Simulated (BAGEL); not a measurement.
# HF/def2-SVP (density fitting with cc-pvqz-jkfit) run of C3H2F4 (2,3,3,3-tetrafluoropropene)

Aim: the vertical singlet–triplet gap of C3H2F4 (2,3,3,3-tetrafluoropropene) at HF/def2-SVP (density fitting with cc-pvqz-jkfit), from 2 runs. 

The calculation is run with BAGEL 1.2.2.

## 1. Starting point

C3H2F4 has 9 atoms, charge 0, and is taken as a singlet. As SMILES, `C=C(F)C(F)(F)F`. Geometry: relaxed at PBE0-D4/def2-TZVP.

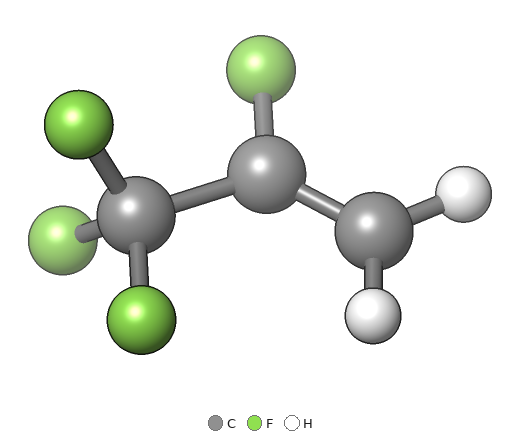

The structure, seen from a chosen angle (carbon grey, fluorine green, hydrogen white).

## 2. The energy at HF/def2-SVP (density fitting with cc-pvqz-jkfit)

Contents of calc.json:

```json
{ "bagel": [

{
  "title": "molecule",
  "basis": "svp",
  "df_basis": "cc-pvqz-jkfit",
  "angstrom": "true",
  "geometry": [
    { "atom": "C", "xyz": [       0.141300,      -0.942200,       1.073600 ] },
    { "atom": "C", "xyz": [      -0.034700,      -0.525700,      -0.161700 ] },
    { "atom": "F", "xyz": [      -0.225800,      -1.353100,      -1.186000 ] },
    { "atom": "C", "xyz": [      -0.050500,       0.909300,      -0.615200 ] },
    { "atom": "F", "xyz": [      -1.218900,       1.216800,      -1.184200 ] },
    { "atom": "F", "xyz": [       0.143300,       1.739700,       0.407600 ] },
    { "atom": "F", "xyz": [       0.905600,       1.134000,      -1.519800 ] },
    { "atom": "H", "xyz": [       0.136100,      -1.999400,       1.302000 ] },
    { "atom": "H", "xyz": [       0.292200,      -0.225700,       1.866800 ] }
  ]
},

{
  "title": "hf"
},

{
  "title": "print",
  "file": "orbitals.molden",
  "orbitals": "true"
}

]}
```

Launch:

```
BAGEL_NUM_THREADS=1 BAGEL calc.json > calc.out
```

The program printed:

```text
* using 1 threads per process

  ===============================================================
  ===============================================================

  *** Geometry ***

  { "atom" : "C", "xyz" : [      0.267018,     -1.780500,      2.028810 ] },
  { "atom" : "C", "xyz" : [     -0.065573,     -0.993429,     -0.305569 ] },
  { "atom" : "F", "xyz" : [     -0.426700,     -2.556988,     -2.241215 ] },
  { "atom" : "C", "xyz" : [     -0.095431,      1.718328,     -1.162560 ] },
  { "atom" : "F", "xyz" : [     -2.303387,      2.299419,     -2.237814 ] },
  { "atom" : "F", "xyz" : [      0.270798,      3.287557,      0.770252 ] },
  { "atom" : "F", "xyz" : [      1.711336,      2.142949,     -2.872006 ] },
  { "atom" : "H", "xyz" : [      0.257192,     -3.778318,      2.460423 ] },
  { "atom" : "H", "xyz" : [      0.552178,     -0.426511,      3.527741 ] },

  Number of auxiliary basis functions:      844

  Since a DF basis is specified, we compute 2- and 3-index integrals:
    o Being stored without compression. Storage requirement is 0.079 GB

  Number of basis functions:      108
  Number of electrons      :       56

    * METHOD: MOLECULE                             1.19

  *** RHF ***

  === Nuclear Repulsion ===
   334.1960363096

      * DIIS with orbital gradients will be used.

  === RHF iteration (svp) ===
      0       -511.76293081          0.01963710           0.35
      1       -511.97696895          0.01307813           0.31
      2       -512.09147480          0.00135292           0.32
      3       -512.09383702          0.00037224           0.36
      4       -512.09399164          0.00009784           0.35
      5       -512.09401255          0.00004387           0.34
      6       -512.09401554          0.00001598           0.27
      7       -512.09401607          0.00000460           0.28
      8       -512.09401611          0.00000164           0.28
      9       -512.09401611          0.00000076           0.27
     10       -512.09401611          0.00000018           0.28
     11       -512.09401611          0.00000007           0.35
     12       -512.09401611          0.00000002           0.28
     13       -512.09401611          0.00000001           0.28
    * SCF iteration converged.

    * Permanent dipole moment:
           (   -0.123809,     0.432720,    -0.899565) a.u.

    * METHOD: HF                                   4.85

    * METHOD: PRINT                                0.06

  ===============================================================
```

Run time: 6.9 s. Hardware: 1 thread of AMD EPYC 7R43 (Zen 3), shared host; peak memory 0.24 GiB.

## 3. The triplet

Contents of input.json:

```json
{ "bagel": [

{
  "title": "molecule",
  "basis": "svp",
  "df_basis": "cc-pvqz-jkfit",
  "angstrom": "true",
  "geometry": [
    { "atom": "C", "xyz": [    0.141300,   -0.942200,    1.073600 ] },
    { "atom": "C", "xyz": [   -0.034700,   -0.525700,   -0.161700 ] },
    { "atom": "F", "xyz": [   -0.225800,   -1.353100,   -1.186000 ] },
    { "atom": "C", "xyz": [   -0.050500,    0.909300,   -0.615200 ] },
    { "atom": "F", "xyz": [   -1.218900,    1.216800,   -1.184200 ] },
    { "atom": "F", "xyz": [    0.143300,    1.739700,    0.407600 ] },
    { "atom": "F", "xyz": [    0.905600,    1.134000,   -1.519800 ] },
    { "atom": "H", "xyz": [    0.136100,   -1.999400,    1.302000 ] },
    { "atom": "H", "xyz": [    0.292200,   -0.225700,    1.866800 ] }
  ]
},
{
  "title": "uhf",
  "nopen": 2
},
{
  "title": "print",
  "file": "orbitals.molden",
  "orbitals": "true"
}

]}
```

Launch:

```
BAGEL_NUM_THREADS=1 BAGEL input.json > input.out
```

The program printed:

```text
* using 1 threads per process

  ===============================================================
  ===============================================================

  *** Geometry ***

  { "atom" : "C", "xyz" : [      0.267018,     -1.780500,      2.028810 ] },
  { "atom" : "C", "xyz" : [     -0.065573,     -0.993429,     -0.305569 ] },
  { "atom" : "F", "xyz" : [     -0.426700,     -2.556988,     -2.241215 ] },
  { "atom" : "C", "xyz" : [     -0.095431,      1.718328,     -1.162560 ] },
  { "atom" : "F", "xyz" : [     -2.303387,      2.299419,     -2.237814 ] },
  { "atom" : "F", "xyz" : [      0.270798,      3.287557,      0.770252 ] },
  { "atom" : "F", "xyz" : [      1.711336,      2.142949,     -2.872006 ] },
  { "atom" : "H", "xyz" : [      0.257192,     -3.778318,      2.460423 ] },
  { "atom" : "H", "xyz" : [      0.552178,     -0.426511,      3.527741 ] },

  Number of auxiliary basis functions:      844

  Since a DF basis is specified, we compute 2- and 3-index integrals:
    o Being stored without compression. Storage requirement is 0.079 GB

  Number of basis functions:      108
  Number of electrons      :       56

    * METHOD: MOLECULE                             1.12

  *** Open-shell HF ***

  === Nuclear Repulsion ===
   334.1960363096

      * DIIS with orbital gradients will be used.

  === UHF iteration (svp) ===
      0       -511.64492716          0.03642693           0.65
      1       -511.85590050          0.02347371           0.61
      2       -511.92114363          0.01429770           0.59
      3       -511.95970437          0.00094439           0.63
      4       -511.96052397          0.00035174           0.61
      5       -511.96064547          0.00013292           0.57
      6       -511.96070312          0.00004732           0.62
      7       -511.96071309          0.00001790           0.56
      8       -511.96071515          0.00000661           0.56
      9       -511.96071573          0.00000235           0.55
     10       -511.96071581          0.00000103           0.57
     11       -511.96071583          0.00000040           0.60
     12       -511.96071583          0.00000017           0.58
     13       -511.96071583          0.00000008           0.56
     14       -511.96071583          0.00000004           0.57
     15       -511.96071583          0.00000002           0.54
     16       -511.96071583          0.00000001           0.61
    * SCF iteration converged.

    * S^2 (UHF) is 2.0196

    * Permanent dipole moment:
           (   -0.118988,     0.495528,    -0.884117) a.u.

    * METHOD: UHF                                 10.54

    * METHOD: PRINT                                0.07

  ===============================================================
```

Run time: 13 s. Hardware: 1 thread of AMD EPYC 7R43 (Zen 3), shared host; peak memory 0.25 GiB.

## 4. What came out

Level: HF/def2-SVP (density fitting with cc-pvqz-jkfit).

| quantity | value |
| --- | --- |
| singlet: total energy | -512.09402 Eh |
| singlet: dipole moment | 2.56 D |
| singlet: HOMO energy | -11.52 eV |
| singlet: LUMO energy | 3.49 eV |
| singlet: HOMO–LUMO gap | 15.00 eV |
| triplet: total energy | -511.96072 Eh |
| triplet: dipole moment | 2.59 D |
| triplet: ⟨S²⟩ | 2.020 |
| vertical energy of the triplet above the singlet | 3.627 eV |

What this shows: At this shape the triplet lies 3.63 eV (84 kcal/mol) above the singlet.
